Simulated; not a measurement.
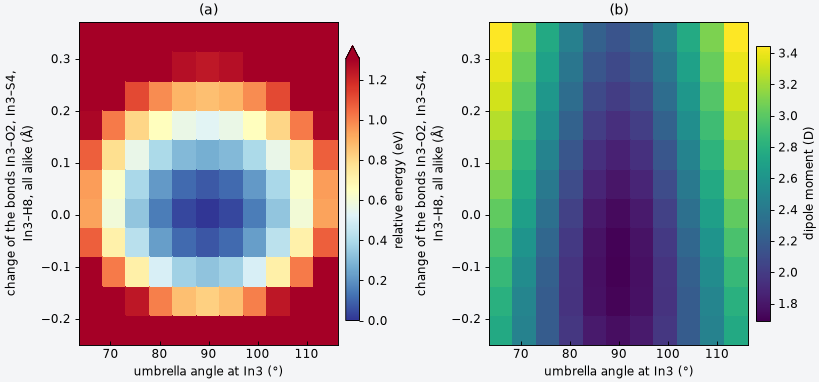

CH₅InOS, SMILES C[O][InH][SH]. The first coordinate is: umbrella angle at In3 (between each of its bonds and their common axis; 90 is planar); the second: change of the bonds In3–O2, In3–S4, In3–H8, all alike. Nothing is relaxed (all other coordinates rigid). Grid: 11 × 11 points. Points are written as (first, second). All energies are given in eV relative to the lowest grid point. All numbers below come from an electronic-structure code, RKS PBE0-D4/def2-TZVP.

Panel (a) is the energy and panel (b) the computed dipole moment on the same grid.

Drawn: one coloured cell a grid point, one colour for all values above the top of the scale.

**How does the dipole moment vary over the map, and what is it at the lowest grid point?**

Leaving out the highest fifth of the energies, it runs from 1.69 D at (90.0°, −0.109 Å) to 3.33 D at (114.0°, 0.230 Å). At the lowest grid point, (90.0°, 0.004 Å), it is 1.74 D.

| second ↓, first → | 66.0 | 70.8 | 75.6 | 80.4 | 85.2 | 90.0 | 94.8 | 99.6 | 104.4 | 109.2 | 114.0 |
| --- | --- | --- | --- | --- | --- | --- | --- | --- | --- | --- | --- |
| 0.343 | 3.45 | 3.10 | 2.75 | 2.45 | 2.23 | 2.15 | 2.23 | 2.45 | 2.75 | 3.10 | 3.45 |
| 0.286 | 3.39 | 3.04 | 2.69 | 2.38 | 2.16 | 2.08 | 2.16 | 2.38 | 2.69 | 3.04 | 3.39 |
| 0.230 | 3.33 | 2.98 | 2.62 | 2.31 | 2.09 | 2.01 | 2.09 | 2.31 | 2.62 | 2.98 | 3.33 |
| 0.173 | 3.25 | 2.90 | 2.55 | 2.23 | 2.01 | 1.93 | 2.01 | 2.24 | 2.55 | 2.90 | 3.25 |
| 0.117 | 3.18 | 2.83 | 2.47 | 2.16 | 1.94 | 1.85 | 1.94 | 2.16 | 2.47 | 2.83 | 3.18 |
| 0.060 | 3.10 | 2.75 | 2.40 | 2.09 | 1.87 | 1.79 | 1.87 | 2.09 | 2.40 | 2.75 | 3.10 |
| 0.004 | 3.02 | 2.67 | 2.33 | 2.03 | 1.81 | 1.74 | 1.81 | 2.03 | 2.33 | 2.67 | 3.02 |
| −0.052 | 2.94 | 2.60 | 2.27 | 1.98 | 1.78 | 1.70 | 1.78 | 1.98 | 2.27 | 2.60 | 2.94 |
| −0.109 | 2.87 | 2.54 | 2.23 | 1.95 | 1.76 | 1.69 | 1.76 | 1.95 | 2.23 | 2.54 | 2.87 |
| −0.165 | 2.80 | 2.49 | 2.20 | 1.95 | 1.77 | 1.71 | 1.77 | 1.95 | 2.20 | 2.49 | 2.80 |
| −0.222 | 2.75 | 2.46 | 2.19 | 1.97 | 1.81 | 1.76 | 1.81 | 1.97 | 2.19 | 2.46 | 2.75 |

The run behind this (9 atoms in its input) took 39 min of wall time on one thread of Arm Neoverse N1. Command: `dft run input.yaml --threads 1 --pin off --max-ram 2560MiB --backend cpu --events-out ev --progress --plain --runs-dir out`. The host was shared, and the program was a development build.
